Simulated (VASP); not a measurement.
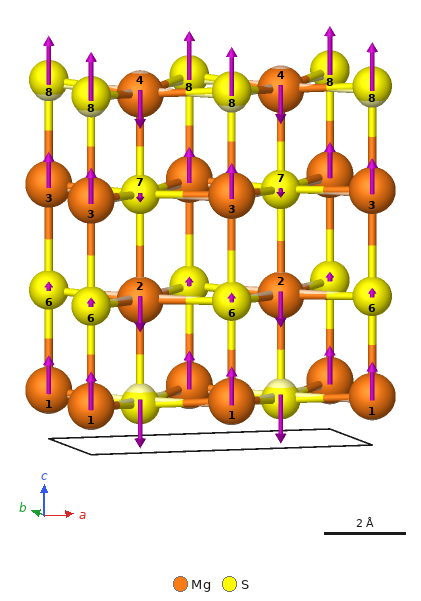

A relaxation of a slab of composition MgS. The starting structure is drawn faded, the final one solid; purple arrows show the displacements, 10 times their true length.

The picture is a ball-and-stick view of the 2 × 1 repeat of the cell, outlined in the plane, without the vacuum, seen slightly off an axis.

The run lets the atoms move in a fixed cell.

These are results of Kohn-Sham DFT of a periodic cell, PBE, VASP PAW PBE potentials, recommended in VASP 6.6.1, not measurements.

Input file:
```
PREC = Accurate
ENCUT = 230
EDIFF = 1E-6
ISMEAR = 0
SIGMA = 0.03
LREAL = F
LASPH = T
NELM = 120
ALGO = Normal
ISIF = 2
LWAVE = F
LCHARG = F
LDIPOL = T
IDIPOL = 3
DIPOL = 0.5 0.5 0.500
GGA = PE
IBRION = 2
NSW = 90
EDIFFG = -0.01
KPAR = 2
```

Run as
```bash
cat potpaw_PBE.64/Mg/POTCAR potpaw_PBE.64/S/POTCAR > POTCAR
mpirun -np 2 vasp_std > vasp.out
```

What did the optimiser do to the structure, and how much energy did it gain?

Answer. After 9 geometry steps the energy has fallen by 0.144 eV per cell of the calculation. The largest force component goes from 0.65 to 0.0087 eV/Å. The largest moves relative to the layer's centre, 0.12 Å, are those of S atoms. Largest moves by element: S 0.12 Å, Mg 0.10 Å. The lattice vectors keep their values. Some distances before and after: Mg–S 2.593 → 2.519 Å, Mg–S 2.593 → 2.660 Å, Mg–S 2.593 → 2.625 Å, Mg–S 2.593 → 2.602 Å. Bond angles that change, for instance: Mg–S–Mg 180.0° → 170.3°, S–Mg–S 180.0° → 170.3°, S–Mg–S 180.0° → 174.9°.

Timing: the PBE relaxation behind this (8 atoms in its input) took 65 s on 2 MPI ranks of Intel Xeon Platinum 8488C (Sapphire Rapids). The host was shared with other jobs.
